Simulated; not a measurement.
Geometry relaxation, with input and output: AlN₂H₅ (part 1 of 2)

- system: AlN₂H₅
- method: RKS B3LYP-D4/def2-SVP

The input holds or restrains some coordinates. It belongs to a series of runs on one base structure; here: pulled along the bonds that form and break, towards end B. Figures and captions count atoms from 1; the log counts them from 0 in places.

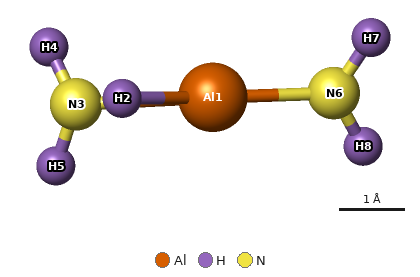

**Figure 1.** The structure as given in the input (ball-and-stick view, seen at a tilt; atoms are numbered from 1 in the order of the input). Sticks mark near contacts. Bond lengths as drawn: Al–H 1.76 Å, Al–N 1.92 to 2.12 Å and H–N 1.06 Å.

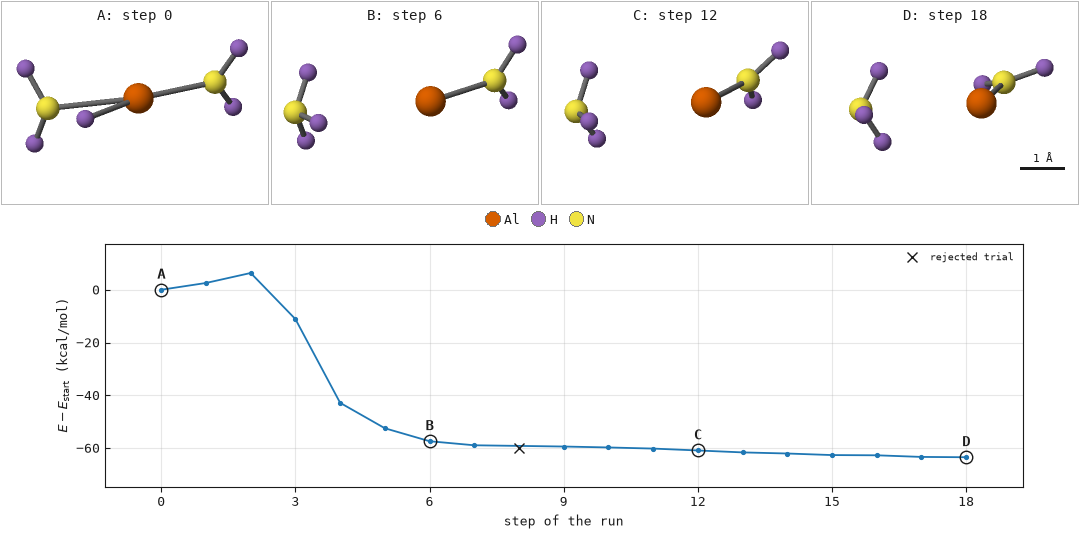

**Figure 2.** Frames of the restrained relaxation (ball-and-stick view, seen at a tilt) above the curves, on which the letters mark them (the first geometry is step 0 here and step 1 in the log).

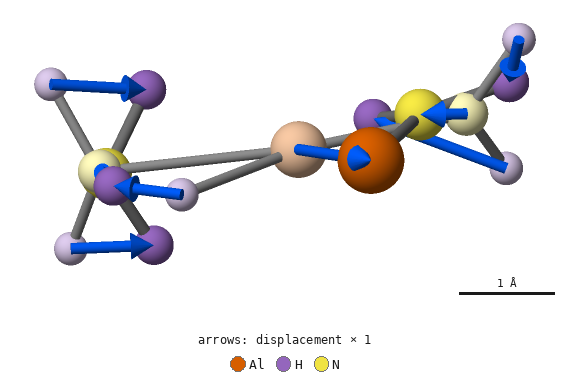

**Figure 3.** Start (faint) and end (solid) with the displacements as blue arrows, at true length (ball-and-stick view, seen at a tilt). The two geometries are laid on each other by the best rigid fit. The largest move after the best rigid fit is that of H8, 1.51 Å. Largest moves by element: H 1.51 Å, Al 1.41 Å, N 0.51 Å. Distances before and after: Al1–H2 1.760 → 2.762 Å, Al1–N3 2.120 → 3.119 Å, H2–N3 1.462 → 1.037 Å, Al1–N6 1.920 → 1.814 Å. New bonds form: H2–N3 (1.46 → 1.04 Å). Bonds break: Al1–H2 (1.76 → 2.76 Å), Al1–N3 (2.12 → 3.12 Å). Among the angles that change: H7–N6–H8 120.0° → 107.8°, H4–N3–H5 120.0° → 109.4°, Al1–N6–H8 120.0° → 130.5°. The energy falls by 63.5 kcal/mol in 18 geometry steps. Largest force component: 1.7 eV/Å at the start, 0.73 eV/Å at the end. The line search rejected the trial step at point 8 (counted from 0) and went back. (Atoms are counted from 1 in the order of the input.)

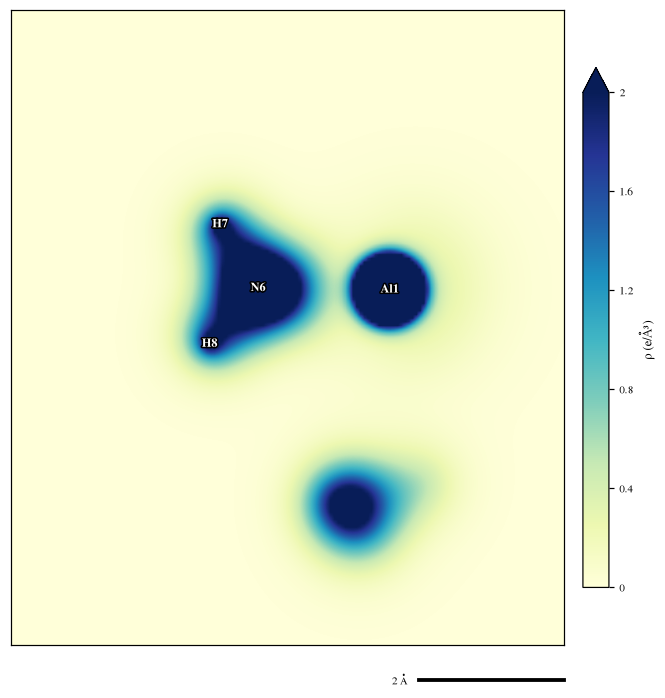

**Figure 4.** Electron density on the plane of atoms H7, N6 and H8. Atoms in the plane: Al, N and H. Al–N (1.81 Å): ρ is about 0.77 e/Å³ halfway. N–H (1.02 Å): ρ is about 2.7 e/Å³ halfway, with its minimum of 2.2 e/Å³ about 0.8 Å from N.

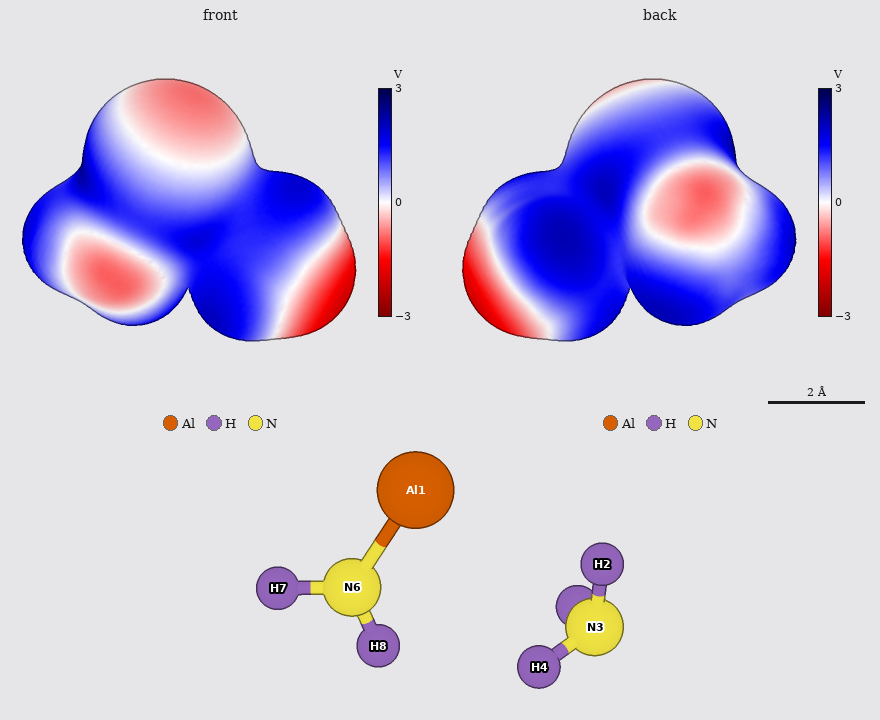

**Figure 5.** The electrostatic potential painted on the density surface at 0.004 e/bohr³, seen at a tilt and from behind; red is negative and blue positive. The bare structure is drawn below in the same view. A positive charge is drawn to the negative regions and a negative charge to the positive ones.

The input that produced these results follows, with the program's output.

### The input
```yaml
crystal:
  periodic: [false, false, false]
  atoms:
    - { symbol: Al, position_ang: [0.0, 0.0, 0.0] }
    - { symbol: H, position_ang: [1.0441, 0.0, 1.4169] }
    - { symbol: "N", position_ang: [2.084, 0.0, 0.3891] }
    - { symbol: H, position_ang: [2.5506, -0.9179, 0.1373] }
    - { symbol: H, position_ang: [2.5353, 0.9179, 0.1109] }
    - { symbol: "N", position_ang: [-1.6627, 0.0, -0.96] }
    - { symbol: H, position_ang: [-2.3316, -0.8164, -0.8614] }
    - { symbol: H, position_ang: [-1.9118, 0.8164, -1.5886] }
basis:
  gaussian: { orbitals: def2-SVP }
hamiltonian:
  xc: b3lyp
  dispersion: d4
relax:
  f_tol: 0.15
  max_steps: 25
  restrain:
    - { distance: [1, 2], at: 1.06, k: 30.0 }
    - { distance: [0, 1], at: 2.76, k: 30.0 }
    - { distance: [0, 2], at: 3.12, k: 30.0 }
output:
  orbitals: {}
```

Run as:
```bash
dft run input.yaml --threads 1 --pin off --max-ram 2048MiB --backend cpu --events-out ev --progress --plain --runs-dir out
```

### The program's output
```
The last accepted step is kept in [file] (removed where the run ends without a failure and the disk answers)
Engine: dft, aarch64-unknown-linux-gnu
Functional definition: B3LYP
  parameter a0 = 0.2
  parameter ax = 0.72
  parameter ac = 0.81
  exchange = (1 - a0 - ax)*slater_x + ax*b88_x + a0*exact_x
  correlation = (1 - ac)*vwn_rpa_c + ac*lyp_c
763 factors; integrals over basis functions are off by at most 3.4e-4 eV
mean field evaluation 1: about -9638.3913 eV, gradient 8.0e1 eV
mean field evaluation 2: about -9579.6879 eV, gradient 1.5e2 eV
mean field evaluation 4: about -9651.7914 eV, gradient 1.0e1 eV
mean field evaluation 8: about -9652.0536 eV, gradient 1.0e-1 eV
mean field evaluation 16: about -9652.0536 eV, gradient 1.9e-5 eV
mean field -9652.05362755 eV, -354.7064284154 hartree, gradient 1.9e-5 eV, S^2 0.000000; 0 other end points of the search recorded, 0 dependent functions left out
the calculation of the forces begins
reference -9652.05387505 eV, -354.7064375110 hartree; 16, 16 occupied and 55, 55 virtual orbitals, 763 factors
relax step   1: F+E_penalty+E_count = -9652.20757694 eV  Δ(F+E_penalty+E_count) = +0.000e0 eV  max|allowed force component| = 1.664e0 eV/Å  E_restraint = 32.42371372 eV  max|allowed force component, restraints' pulls added| = 4.864e1 eV/Å  Δτ_max = 0.0000 Å  (26 SCF iters, accepted)
  distance H 1 - N 2 = 1.4621 Å
  distance Al 0 - H 1 = 1.7600 Å
  distance Al 0 - N 2 = 2.1200 Å
these checks for a lower state are left out or cut short: starts, cluster_reference, orbital_swaps, neighbouring_geometries, increment
763 factors; integrals over basis functions are off by at most 3.4e-4 eV
mean field -9651.92002549 eV, -354.7015186305 hartree, gradient 4.2e-5 eV, S^2 0.000000; 0 other end points of the search recorded, 0 dependent functions left out
[... from here on the field's lines of each further geometry are left out, up to the last ...]
relax step   2: F+E_penalty+E_count = -9652.09647970 eV  Δ(F+E_penalty+E_count) = +1.111e-1 eV  max|allowed force component| = 2.553e0 eV/Å  E_restraint = 17.83625391 eV  max|allowed force component, restraints' pulls added| = 3.452e1 eV/Å  Δτ_max = 0.1936 Å  (31 SCF iters, accepted)
relax step   3: F+E_penalty+E_count = -9651.93210910 eV  Δ(F+E_penalty+E_count) = +1.644e-1 eV  max|allowed force component| = 6.108e0 eV/Å  E_restraint = 7.03618789 eV  max|allowed force component, restraints' pulls added| = 1.768e1 eV/Å  Δτ_max = 0.1902 Å  (29 SCF iters, accepted)
relax step   4: F+E_penalty+E_count = -9652.69028964 eV  Δ(F+E_penalty+E_count) = -7.582e-1 eV  max|allowed force component| = 7.462e0 eV/Å  E_restraint = 1.40097272 eV  max|allowed force component, restraints' pulls added| = 7.871e0 eV/Å  Δτ_max = 0.1997 Å  (28 SCF iters, accepted)
relax step   5: F+E_penalty+E_count = -9654.06637169 eV  Δ(F+E_penalty+E_count) = -1.376e0 eV  max|allowed force component| = 1.776e0 eV/Å  E_restraint = 0.07534883 eV  max|allowed force component, restraints' pulls added| = 2.915e0 eV/Å  Δτ_max = 0.1949 Å  (28 SCF iters, accepted)
relax step   6: F+E_penalty+E_count = -9654.48439778 eV  Δ(F+E_penalty+E_count) = -4.180e-1 eV  max|allowed force component| = 1.419e0 eV/Å  E_restraint = 0.01857582 eV  max|allowed force component, restraints' pulls added| = 1.419e0 eV/Å  Δτ_max = 0.1946 Å  (28 SCF iters, accepted)
relax step   7: F+E_penalty+E_count = -9654.69765032 eV  Δ(F+E_penalty+E_count) = -2.133e-1 eV  max|allowed force component| = 8.250e-1 eV/Å  E_restraint = 0.02968388 eV  max|allowed force component, restraints' pulls added| = 6.931e-1 eV/Å  Δτ_max = 0.1998 Å  (28 SCF iters, accepted)
relax step   8: F+E_penalty+E_count = -9654.76437835 eV  Δ(F+E_penalty+E_count) = -6.673e-2 eV  max|allowed force component| = 5.742e-1 eV/Å  E_restraint = 0.01417348 eV  max|allowed force component, restraints' pulls added| = 1.814e-1 eV/Å  Δτ_max = 0.1998 Å  (27 SCF iters, accepted)
relax step   9: F+E_penalty+E_count = -9654.80714980 eV  Δ(F+E_penalty+E_count) = -4.277e-2 eV  max|allowed force component| = 5.182e-1 eV/Å  E_restraint = 0.06051756 eV  max|allowed force component, restraints' pulls added| = 1.746e0 eV/Å  Δτ_max = 0.1941 Å  (28 SCF iters, rejected (line search))
relax step  10: F+E_penalty+E_count = -9654.78479998 eV  Δ(F+E_penalty+E_count) = -2.042e-2 eV  max|allowed force component| = 5.512e-1 eV/Å  E_restraint = 0.01422760 eV  max|allowed force component, restraints' pulls added| = 2.059e-1 eV/Å  Δτ_max = 0.0971 Å  (24 SCF iters, accepted)
relax step  11: F+E_penalty+E_count = -9654.80000125 eV  Δ(F+E_penalty+E_count) = -1.520e-2 eV  max|allowed force component| = 6.501e-1 eV/Å  E_restraint = 0.01247810 eV  max|allowed force component, restraints' pulls added| = 3.913e-1 eV/Å  Δτ_max = 0.0975 Å  (24 SCF iters, accepted)
relax step  12: F+E_penalty+E_count = -9654.81870169 eV  Δ(F+E_penalty+E_count) = -1.870e-2 eV  max|allowed force component| = 7.556e-1 eV/Å  E_restraint = 0.01194294 eV  max|allowed force component, restraints' pulls added| = 5.883e-1 eV/Å  Δτ_max = 0.1435 Å  (28 SCF iters, accepted)
relax step  13: F+E_penalty+E_count = -9654.84961528 eV  Δ(F+E_penalty+E_count) = -3.091e-2 eV  max|allowed force component| = 7.074e-1 eV/Å  E_restraint = 0.01017242 eV  max|allowed force component, restraints' pulls added| = 2.833e-1 eV/Å  Δτ_max = 0.1313 Å  (24 SCF iters, accepted)
relax step  14: F+E_penalty+E_count = -9654.88136943 eV  Δ(F+E_penalty+E_count) = -3.175e-2 eV  max|allowed force component| = 6.755e-1 eV/Å  E_restraint = 0.00966381 eV  max|allowed force component, restraints' pulls added| = 1.724e-1 eV/Å  Δτ_max = 0.2000 Å  (27 SCF iters, accepted)
relax step  15: F+E_penalty+E_count = -9654.89955336 eV  Δ(F+E_penalty+E_count) = -1.818e-2 eV  max|allowed force component| = 6.940e-1 eV/Å  E_restraint = 0.00915970 eV  max|allowed force component, restraints' pulls added| = 4.953e-1 eV/Å  Δτ_max = 0.1990 Å  (27 SCF iters, accepted)
relax step  16: F+E_penalty+E_count = -9654.92524999 eV  Δ(F+E_penalty+E_count) = -2.570e-2 eV  max|allowed force component| = 6.612e-1 eV/Å  E_restraint = 0.00870917 eV  max|allowed force component, restraints' pulls added| = 9.032e-2 eV/Å  Δτ_max = 0.1640 Å  (27 SCF iters, accepted)
relax step  17: F+E_penalty+E_count = -9654.92900697 eV  Δ(F+E_penalty+E_count) = -3.757e-3 eV  max|allowed force component| = 7.524e-1 eV/Å  E_restraint = 0.00735847 eV  max|allowed force component, restraints' pulls added| = 7.524e-1 eV/Å  Δτ_max = 0.1950 Å  (27 SCF iters, accepted)
```

Time and hardware: the B3LYP-D4/def2-SVP relaxation behind this (8 atoms in its input) took 33 s (wall time) on one thread of Arm Neoverse V2, with a peak memory of 0.13 GiB. The host was shared, and the program was a development build.
